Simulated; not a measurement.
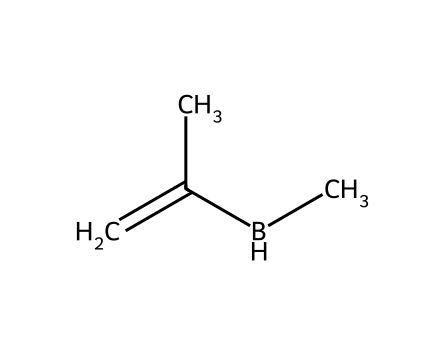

The computed structure is the end point of a PBE-D4/def2-SVP optimisation. No frequency run is at hand to confirm it as a minimum. Level of theory: RKS PBE-D4/def2-SVP.

Predict the main results.

The species is C₄H₉B (`C=C(C)BC`).
- dipole moment: 0.78 D
- dispersion correction: −24.4 kJ/mol

Cost: the run behind this (14 atoms in its input) took 20 s (wall time) on 4 threads of Arm Neoverse V2. The host was shared with other jobs. The program was a development build.
